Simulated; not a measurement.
**HfCrN: one candidate of a structure search**

Where does this trial cell of HfCrN go when cell and atoms are let free?

Computed with an electronic-structure code (DFT PBE, scalar-relativistic, plane waves, PAW, unless a step's input says otherwise).

1 further run of the same task is left out (it didn't finish).

### 1 The system as given

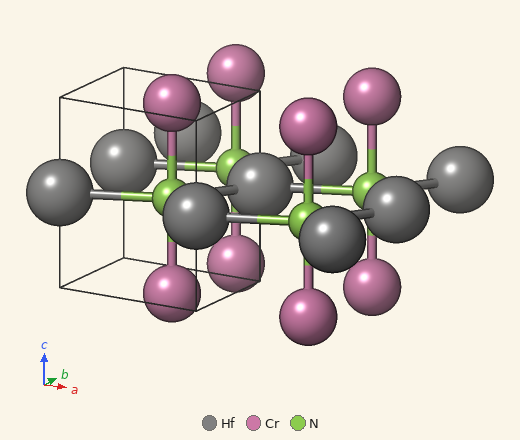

Start, viewed slightly off an axis; hafnium grey, chromium pink, nitrogen green. 2×2×1 cells are drawn. Atoms on the faces are drawn again on the opposite ones.

As a file:

```
CELL_PARAMETERS angstrom
4.08132 0.00000 0.00000
-2.04066 3.53453 0.00000
0.00000 0.00000 3.84456
ATOMIC_POSITIONS crystal
Hf 0.00000 0.00000 0.50000
Cr 0.66667 0.33333 0.00000
N 0.66667 0.33333 0.50000
```

A structure generator made this guess: species swapped into a database cell of LiNiN (P-6m2, No. 187), with Hf on the Li sites and Cr on the Ni sites. The dimensions are guesses.

### 2 Probe: one point on a coarse mesh

Contents of input.yaml:

```yaml
crystal:
  lattice:
    - [4.08131931, 0.0, 0.0]
    - [-2.04065965, 3.5345262, 0.0]
    - [0.0, 0.0, 3.84456369]
  atoms:
    - { symbol: Hf, position: [0.0, 0.0, 0.5] }
    - { symbol: Cr, position: [0.66666667, 0.33333333, 0.0], spin: 3.0 }
    - { symbol: "N", position: [0.66666667, 0.33333333, 0.5] }
basis:
  ecutwfc: 420
kpoints:
  mp_grid: { grid: [6, 6, 4] }
hamiltonian:
  xc: pbe
scf:
  occupations: { method: gaussian, width: 0.1 }
  lower_state_search: "off"
output:
  forces: true
  stress: true
  eigenvalues: true
  populations: true
magnetization:
  spin_polarized: true
```

The run is started by

```bash
dft run input.yaml --threads 1 --pin off --max-ram 2560MiB --backend cpu --events-out ev --progress --plain --runs-dir out
```

Log (excerpt; [...] marks lines left out):

```text
Warning: RAYON_NUM_THREADS=1 ignored (pool sized by the plan → 1); use --threads N
[...]
Pseudopotentials: kind: paw
Pseudopotential: Hf, paw, valence charge 26, recommended cutoff 420 eV (normal), Hf.paw
Pseudopotential: Cr, paw, valence charge 14, recommended cutoff 420 eV (normal), Cr.paw
Pseudopotential: N, paw, valence charge 5, recommended cutoff 420 eV (normal), N.paw
Functional definition: PBE
[...]
Crystal: 3 atoms, lattice volume = 55.460 Å³
Basis set: ecut = 420 eV, 1117 PW (Γ), exchange–correlation on 60×60×54 points (8 copies of the dense FFT grid, shifted against one another)
Bands: 29, of which v1, the nominal top of the filled ones, is band 23 counted from 1 (22 counted from 0)
Symmetry: 12 space group operations
[...]
Free energy (F): -19483.831218 eV
[...]
E sigma→0 (E₀):  -19483.823424 eV
Entropy (-TS):   -0.015589 eV (-5.196 meV/atom)
Fermi energy:    12.717988 eV
[...]
--- Forces (eV/Å), atoms counted from 1 ---
  atom   1  Hf    -0.00000000     0.00000000    -0.00000000
  atom   2  Cr     0.00000000     0.00000000     0.00000000
  atom   3  N      0.00000000    -0.00000000     0.00000000
[...]
--- Stress (GPa, compression-positive) ---
      -18.568670       0.000000      -0.000000
       -0.000000     -18.568670      -0.000000
       -0.000000      -0.000000     -14.407750
  P = ⅓ Tr σ = -17.1817 GPa (-171.817 kbar)
--- Band table (eV; the first three rows and the last of 42) ---
[...]
--- Löwdin populations: 3 sites ---
  site symbol       q [e]    m [muB]
     0     Hf     25.3693    -0.2624
     1     Cr     13.6535     2.5807
     2      N      5.7900    -0.0755
  spilling = 0.004160 (of n_electrons = 45.000000)
```

Wall time 20 s (1 thread of AMD EPYC (Zen 3), shared host); peak memory 0.41 GiB.

Per atom:

| atom | moment in the atom's sphere (μB) | Löwdin electrons |
| --- | --- | --- |
| Hf1 | -0.08 | 25.37 |
| Cr2 | 1.92 | 13.65 |
| N3 | -0.07 | 5.79 |

The Löwdin counts miss 0.19 of the 45 electrons, which the atomic orbitals do not span, so they are no charges.

From the probe: pressure -17.2 GPa, largest force 0.00 eV/Å, gap on this mesh none (metal). A guess like this is first relaxed loosely on the coarse mesh.

### 3 Coarse relaxation

Changes to input.yaml since step 2:

```diff
@@ -25 +25,6 @@
   spin_polarized: true
+relax:
+  adjacent_minimum: "off"
+  f_tol: 0.04
+  max_steps: 70
+  cell: { stress_tol: 0.4 }
```

The run is started by

```bash
dft run input.yaml --threads 1 --pin off --max-ram 2560MiB --backend cpu --events-out ev --progress --plain --runs-dir out
```

Log:

```text
Warning: RAYON_NUM_THREADS=1 ignored (pool sized by the plan → 1); use --threads N
Engine: dft, x86_64-unknown-linux-gnu
[... 5 set-up lines as earlier in the session ...]
  parameter kappa = 0.804
  parameter beta = 0.06672455060314922
  exchange = pbe_x(kappa = kappa, mu = beta*pi^2/3)
  correlation = pbe_c(beta = beta)
Crystal: 3 atoms, lattice volume = 55.460 Å³
Basis set: ecut = 420 eV, 1117 PW (Γ), exchange–correlation on 60×60×54 points (8 copies of the dense FFT grid, shifted against one another)
Bands: 29, of which v1, the nominal top of the filled ones, is band 23 counted from 1 (22 counted from 0)
[... 1 set-up line as earlier in the session ...]
Space group: P-6m2 (ITA 187), of the structure as read, at distance tolerance 3.8e-5 Å
Magnetic group: BNS 187.209 (UNI 1439), of the structure as read, at distance tolerance 3.8e-5 Å
k-points: 21 of 144 (time reversal used)
Non-local potential: Hf, projectors of the file, l = 0: 3, l = 1: 2, l = 2: 2, l = 3: 3
Non-local potential: Cr, projectors of the file, l = 0: 3, l = 1: 2, l = 2: 3, l = 3: 1
Non-local potential: N, projectors of the file, l = 0: 2, l = 1: 2, l = 2: 1
PAW form: soft (Blöchl's): semilocal exchange-correlation on the pseudo side does not see the compensation charge
PAW one-centre angular grid: Hf, 590 points (default); XC on 64 Gauss nodes
PAW one-centre angular grid: Cr, 590 points (default); XC on 64 Gauss nodes
PAW one-centre angular grid: N, 110 points (default); XC on 64 Gauss nodes
Initial density: superposition of atomic densities (chi_scale 0.1, normalization cell, long waves kept (reshape's long-wave potential 0.00 eV rms))
Starting moments: Σ|m| = 3 μB on 1 of 3 sites
Initial wavefunctions: pseudopotential atomic-orbital guess
Functional: x = pbe(κ = 0.804, μ = 0.2195149727645171), c = pbe(β = 0.06672455060314922)
SCF iter   1: F=—  HF=-19492.818857 eV  |F-HF|=—  |Δ(HF+E_count)|=         —  Δρ=2.55e-1 (↑2.55e-1 ↓8.63e-2)  dr2=9.13e1  dr2_m=4.73e0  M=0.246 μB ∫|m|=0.652 μB  β_m=0.30  ethr=3.10e-3  ⟨swp⟩=3.4  Hψ=3958  notcnv=0
preconditioner: auto → Kerker (q_TF=auto, 2.635 Å⁻¹)  [metal: Δε(μ)=0.031 eV  Ē_g=12.998 eV  σ=0.100 eV  W_gap=0.17  n_scr=20 (ndim 8)  ℏωp=26.9 eV  f_vac=0.007  D(μ)=1.31/eV (n_scr^D=8)]
spin=Collinear: Kerker preconditioning applied to the charge; magnetization (m = ρ↑ − ρ↓) channel mixes plain (no charge-response kernel on spin).
SCF iter   2: F=—  HF=-19484.765184 eV  |F-HF|=—  |Δ(HF+E_count)|=    8.05e0  Δρ=7.27e-2 (↑7.27e-2 ↓5.21e-2)  dr2=7.58e0  dr2_m=9.74e-2  M=2.503 μB ∫|m|=2.901 μB  β_m=0.30  ethr=3.10e-3  ⟨swp⟩=4.0  Hψ=3148  notcnv=0  defer=75
SCF iter   3: F=—  HF=-19483.864288 eV  |F-HF|=—  |Δ(HF+E_count)|=   9.01e-1  Δρ=2.26e-2 (↑2.26e-2 ↓1.66e-2)  dr2=6.85e-1  dr2_m=5.68e-2  M=2.291 μB ∫|m|=2.762 μB  β_m=0.30  ethr=3.10e-3  ⟨swp⟩=3.0  Hψ=2787  notcnv=0  defer=40
SCF iter   4: F=—  HF=-19483.800154 eV  |F-HF|=—  |Δ(HF+E_count)|=   6.41e-2  Δρ=1.19e-2 (↑1.12e-2 ↓1.19e-2)  dr2=2.07e-1  dr2_m=1.95e-2  M=2.293 μB ∫|m|=2.819 μB  β_m=0.30  ethr=1.52e-3  ⟨swp⟩=2.5  Hψ=1979  notcnv=0  defer=44
Mixer restart at iter 4: flushing history
spin-set hold released at iteration 4 (the charge has settled, or the pull on large starting moments outlasts its swing): the magnetisation degrees of freedom join the quasi-Newton model from the next iteration; the mixer history was flushed
SCF iter   5: F=—  HF=-19483.815578 eV  |F-HF|=—  |Δ(HF+E_count)|=   1.54e-2  Δρ=8.06e-3 (↑8.06e-3 ↓7.91e-3)  dr2=1.04e-1  dr2_m=1.38e-2  M=2.268 μB ∫|m|=2.808 μB  β_m=0.49  ethr=4.60e-4  ⟨swp⟩=2.0  Hψ=1431  notcnv=0  defer=44
SCF iter   6: F=—  HF=-19483.840683 eV  |F-HF|=—  |Δ(HF+E_count)|=   2.51e-2  Δρ=7.84e-3 (↑7.84e-3 ↓6.63e-3)  dr2=1.47e-1  dr2_m=2.30e-3  M=2.251 μB ∫|m|=2.845 μB  β_m=0.50  ethr=2.30e-4  ⟨swp⟩=2.0  Hψ=1552  notcnv=0  defer=44
SCF iter   7: F=—  HF=-19483.832655 eV  |F-HF|=—  |Δ(HF+E_count)|=   8.03e-3  Δρ=1.93e-3 (↑1.93e-3 ↓1.70e-3)  dr2=1.20e-2  dr2_m=5.57e-4  M=2.240 μB ∫|m|=2.851 μB  β_m=0.64  ethr=2.30e-4  ⟨swp⟩=2.0  Hψ=1631  notcnv=0  defer=47
SCF iter   8: F=—  HF=-19483.831604 eV  |F-HF|=—  |Δ(HF+E_count)|=   1.05e-3  Δρ=1.09e-3 (↑1.08e-3 ↓1.09e-3)  dr2=3.37e-3  dr2_m=1.90e-4  M=2.241 μB ∫|m|=2.862 μB  β_m=0.67  ethr=2.66e-5  ⟨swp⟩=2.0  Hψ=1803  notcnv=0  defer=47
SCF iter   9: F=—  HF=-19483.831666 eV  |F-HF|=—  |Δ(HF+E_count)|=   6.16e-5  Δρ=8.45e-4 (↑8.45e-4 ↓7.60e-4)  dr2=2.10e-3  dr2_m=1.14e-5  M=2.242 μB ∫|m|=2.866 μB  β_m=0.79  ethr=7.50e-6  ⟨swp⟩=2.0  Hψ=2093  notcnv=0  defer=47
SCF iter  10: F=—  HF=-19483.831562 eV  |F-HF|=—  |Δ(HF+E_count)|=   1.04e-4  Δρ=2.79e-4 (↑2.79e-4 ↓2.07e-4)  dr2=1.23e-4  dr2_m=1.08e-5  M=2.242 μB ∫|m|=2.872 μB  β_m=0.84  ethr=4.66e-6  ⟨swp⟩=1.9  Hψ=1306  notcnv=0  defer=47
SCF iter  11: F=—  HF=-19483.831595 eV  |F-HF|=—  |Δ(HF+E_count)|=   3.33e-5  Δρ=1.83e-4 (↑1.83e-4 ↓1.28e-4)  dr2=6.37e-5  dr2_m=1.02e-6  M=2.242 μB ∫|m|=2.873 μB  β_m=0.86  ethr=2.73e-7  ⟨swp⟩=2.0  Hψ=1783  notcnv=0  defer=47
SCF iter  12: F=—  HF=-19483.831217 eV  |F-HF|=—  |Δ(HF+E_count)|=   3.78e-4  Δρ=4.85e-5 (↑3.31e-5 ↓4.85e-5)  dr2=4.19e-6  dr2_m=8.15e-8  M=2.242 μB ∫|m|=2.872 μB  β_m=0.91  ethr=1.42e-7  ⟨swp⟩=2.0  Hψ=1811  notcnv=0  defer=51
SCF iter  13: F=—  HF=-19483.831218 eV  |F-HF|=—  |Δ(HF+E_count)|=   5.36e-7  Δρ=4.57e-5 (↑4.57e-5 ↓1.52e-5)  dr2=2.14e-6  dr2_m=1.44e-7  M=2.242 μB ∫|m|=2.872 μB  β_m=0.96  ethr=9.31e-9  ⟨swp⟩=2.0  Hψ=2082  notcnv=0  defer=51
SCF iter  14: F=—  HF=-19483.831218 eV  |F-HF|=—  |Δ(HF+E_count)|=   1.70e-7  Δρ=1.91e-5 (↑1.91e-5 ↓1.58e-5)  dr2=7.96e-7  dr2_m=2.81e-9  M=2.242 μB ∫|m|=2.872 μB  β_m=0.79  ethr=4.75e-9  ⟨swp⟩=2.2  Hψ=1571  notcnv=0  defer=51
SCF iter  15: F=-19483.831218 eV  HF=-19483.831218 eV  |F-HF|=6.49e-8  |Δ(HF+E_count)|=   7.86e-8  Δρ=6.07e-6 (↑4.97e-6 ↓6.07e-6)  dr2=7.79e-8  dr2_m=6.14e-10  M=2.242 μB ∫|m|=2.872 μB  ethr=2.22e-10  ⟨swp⟩=6.8  Hψ=4958  notcnv=0
SCF 1 converged in 15 iterations: F = -19483.831218 eV  dr2 = 7.79e-8
relax step   1: F+E_penalty+E_count = -19483.83121805 eV  Δ(F+E_penalty+E_count) = +0.000e0 eV  max|allowed force component| = 1.295e-16 eV/Å  Δτ_max = 0.0000 Å  P = -17.182 GPa  Ω = 55.460 Å³  (15 SCF iters, dr2 threshold 1.00e-7 eV, accepted)
[... 23 lines left out ...]
relax step   2: F+E_penalty+E_count = -19484.35793864 eV  Δ(F+E_penalty+E_count) = -5.267e-1 eV  max|allowed force component| = 7.710e-17 eV/Å  Δτ_max = 0.0000 Å  P = -6.891 GPa  Ω = 49.378 Å³  energy of the carried Pulay correction = +7.671e-3 eV  (12 SCF iters, dr2 threshold 3.00e-7 eV, accepted)
[... 18 lines left out ...]
relax step   3: F+E_penalty+E_count = -19484.43849802 eV  Δ(F+E_penalty+E_count) = -8.056e-2 eV  max|allowed force component| = 1.342e-16 eV/Å  Δτ_max = 0.0000 Å  P = +4.835 GPa  Ω = 45.110 Å³  energy of the carried Pulay correction = +1.354e-2 eV  (12 SCF iters, dr2 threshold 3.00e-7 eV, accepted)
[... 15 lines left out ...]
relax step   4: F+E_penalty+E_count = -19484.45501953 eV  Δ(F+E_penalty+E_count) = -1.652e-2 eV  max|allowed force component| = 7.401e-17 eV/Å  Δτ_max = 0.0000 Å  P = +0.365 GPa  Ω = 46.463 Å³  energy of the carried Pulay correction = +1.158e-2 eV  (9 SCF iters, dr2 threshold 3.00e-7 eV, accepted)
[... 11 lines left out ...]
relax step   5: F+E_penalty+E_count = -19484.45681529 eV  Δ(F+E_penalty+E_count) = -1.796e-3 eV  max|allowed force component| = 1.295e-16 eV/Å  Δτ_max = 0.0000 Å  P = +0.028 GPa  Ω = 46.459 Å³  energy of the carried Pulay correction = +1.154e-2 eV  (6 SCF iters, dr2 threshold 3.00e-7 eV, accepted)
[... 14 lines left out ...]
relax step   6: F+E_penalty+E_count = -19484.45075897 eV  Δ(F+E_penalty+E_count) = +6.056e-3 eV  max|allowed force component| = 9.907e-17 eV/Å  Δτ_max = 0.0000 Å  P = -0.129 GPa  Ω = 46.459 Å³  stress off target by 1.78e-1 GPa  SCF on the basis re-selected at this cell (its energy is not comparable with the rows above)  (8 SCF iters)
basis re-selected at this cell: Δ(F+E_penalty+E_count) = +6.056e-3 eV, ΔP = -0.157 GPa vs the last step (what re-selecting the basis moved, of the pressure what is left beyond the Pulay correction that the steps carried, after the strain that the cell walked since its last selection, with what the two solves' SCF thresholds leave and, on support functions, any second-order correction that the steps lacked; it is no measure of the basis error at this ecutwfc). The dense FFT grid was sized anew with the basis: this SCF ran on 27×27×27 points, the steps before it on 30×30×27, so part of this shift can come from that change (see relax.cell in the input reference). This SCF's stress stands 1.78e-1 GPa from its target on what of the cell is left free (relax.cell.stress_tol is 4.00e-1 GPa) and its largest allowed force component is 9.91e-17 eV/Å (relax.f_tol is 4.00e-2 eV/Å): within both
SCF converged after 8 iterations
Magnetization: 2.2531 μB (23.6265 up, 21.3735 down)
Absolute magnetization: 2.5155 μB (∫|ρ↑−ρ↓|, with the PAW one-centre terms)
Spin contamination: 0.1242 ħ² per cell (⟨S²⟩ above its minimum at these occupations)
Per-site moments (μB) at R_I (Å): [(-0.014195379582786487, 0.8934006875098376), (1.7723597776327682, 0.7862647195840687), (-0.037109279360989025, 0.7862647195840687)]
Free energy (F): -19484.450759 eV
Harris-Foulkes:  -19484.450759 eV  (|F-HF|=1.53e-9)
Internal energy: -19484.432316 eV  (E = F + TS)
E sigma→0 (E₀):  -19484.441537 eV
Entropy (-TS):   -0.018443 eV (-6.148 meV/atom)
Fermi energy:    15.638698 eV
--- Per-component energies (eV) ---
  E_band       = -247.856468
  E_kinetic    = 896.788496
  E_local      = -7520.258760  (includes V_loc(G=0)·N_el)
  E_nonlocal   = -1116.626668
  E_hartree    = 3424.542060
  E_xc         = -498.381578
  E_vxc        = -518.893724  (∫ρ·V_xc dr)
  E_paw        = -8251.777512  (= ΣΔE_a)
  E_vpaw       = 1162.048522  (= ΣTr[D̂ρ^β])
  E_aug_tail   = 0.000447  (compensation charges beyond the density's cutoff)
  E_ewald      = -6418.718800
  E_smearing   = -0.018443  (= −TS)
  E_closure    = -0.000000  (closes the sum)
  Σ components = -19484.450759   (vs F -19484.450759, Δ=0.00e0)
--- Forces (eV/Å), atoms counted from 1 ---
  atom   1  Hf    -0.00000000    -0.00000000     0.00000000
  atom   2  Cr     0.00000000     0.00000000    -0.00000000
  atom   3  N      0.00000000     0.00000000    -0.00000000
  max |Σ_I F_I| component: 1.57e-16 eV/Å
--- Stress (GPa, compression-positive) ---
       -0.178246       0.000000      -0.000000
       -0.000000      -0.178246      -0.000000
       -0.000000      -0.000000      -0.029150
  P = ⅓ Tr σ = -0.1285 GPa (-1.285 kbar)
--- Band table (eV; the first three rows and the last of 42) ---
  k-point 0 ↑: bands = ["-56.7786", "-46.5444", "-28.3524", "-28.0653", "-28.0653", "-15.3003", "-15.3003", "-15.0664", "-0.7918", "3.4921", "3.5117", "3.5117", "3.5281", "3.5281", "3.5333", "3.5414", "10.1590", "10.1590", "10.9141", "11.9085", "14.1158", "14.1158", "14.5655", "14.5655", "16.6912", "18.6500", "19.0129", "19.0129", "22.4755"]
[... 3 lines left out ...]
--- Relaxed structure (5 steps of the walk, 5 accepted, 1 SCFs on fresh bases) ---
  F+E_penalty+E_count = -19484.45075897 eV   max|allowed force component| = 9.907e-17 eV/Å   (the final SCF, on the basis selected at the relaxed cell)
  cell:  # Å, volume = 46.4592 Å³
    - [3.7513100176581924, -2.653333113066519e-9, -6.742271106677147e-18]
    - [-1.8756550065312427, 3.2487297740897123, 3.3711355492086172e-18]
    - [-6.351154792981123e-18, 1.3105845341885087e-33, 3.8121925798015455]
  atoms:
    - { symbol: Hf, position: [-2.4671622953265837e-17, -3.700743401630845e-17, 0.5] }
    - { symbol: Cr, position: [0.6666666666666666, 0.33333333333333337, -1.925929944387236e-34] }
    - { symbol: N, position: [0.6666666666666666, 0.33333333333333337, 0.5] }
--- Löwdin populations: 3 sites ---
  site symbol       q [e]    m [muB]
     0     Hf     25.4497    -0.0921
     1     Cr     13.6732     2.3853
     2      N      5.7153    -0.0405
  spilling = 0.003596 (of n_electrons = 45.000000)
```

It took 95 s on 1 thread of AMD EPYC (Zen 3), shared host; peak memory 0.42 GiB.

Relaxation path:

```csv
step,E - E(step 1) (eV/cell),largest force component (eV/Å),pressure (GPa),volume (Å³)
1,0.0000,0.0000,-17.18,55.46
2,-0.5267,0.0000,-6.89,49.38
3,-0.6073,0.0000,4.83,45.11
4,-0.6238,0.0000,0.36,46.46
5,-0.6256,0.0000,0.03,46.46
6,-0.6195,0.0000,-0.13,46.46
```

Step 1 is the start. Step 6 repeats the geometry before it on a plane-wave basis chosen anew for that cell, so its energy need not be comparable with the rows above.

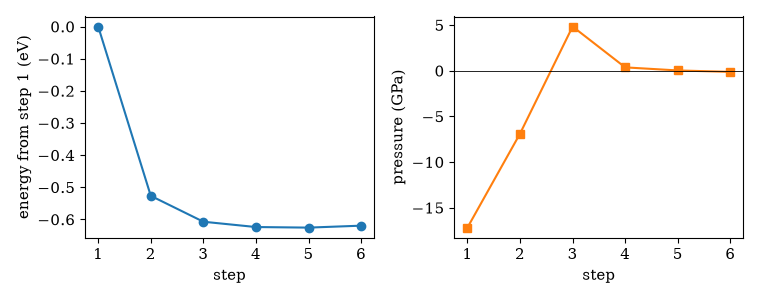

Energy and pressure along the relaxation.

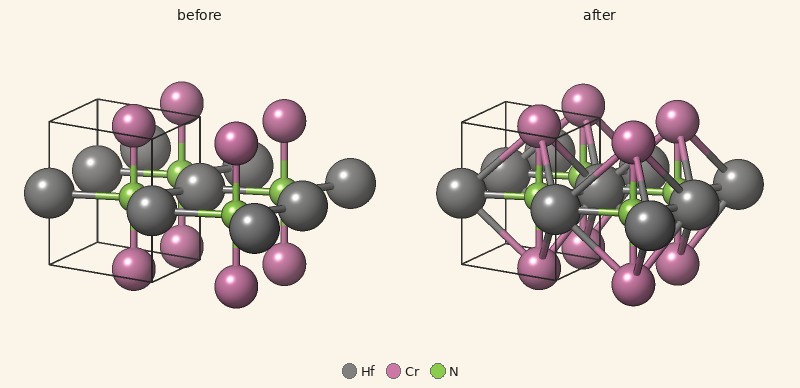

The structure before (left) and after (right) the relaxation, drawn at the same scale.

|  | before | after | change |
| --- | --- | --- | --- |
| a (Å) | 4.081 | 3.751 | -8.1 % |
| b (Å) | 4.081 | 3.751 | -8.1 % |
| c (Å) | 3.845 | 3.812 | -0.8 % |
| volume (Å³/atom) | 18.49 | 15.49 | -16.2 % |
| shortest distance (Å) | 1.922 | 1.906 | -0.8 % |
| space group (0.01 Å) | P-6m2 | P-6m2 | same |

Forces and stress were held to the start's 12 operations: a distortion of lower symmetry was not tested.

By site:

| atom | moment in the atom's sphere (μB) | Löwdin electrons |
| --- | --- | --- |
| Hf1 | -0.01 | 25.45 |
| Cr2 | 1.77 | 13.67 |
| N3 | -0.04 | 5.72 |

The Löwdin counts miss 0.16 of the 45 electrons, which the atomic orbitals do not span, so they are no charges.

(Continued in part 2 of 3.)
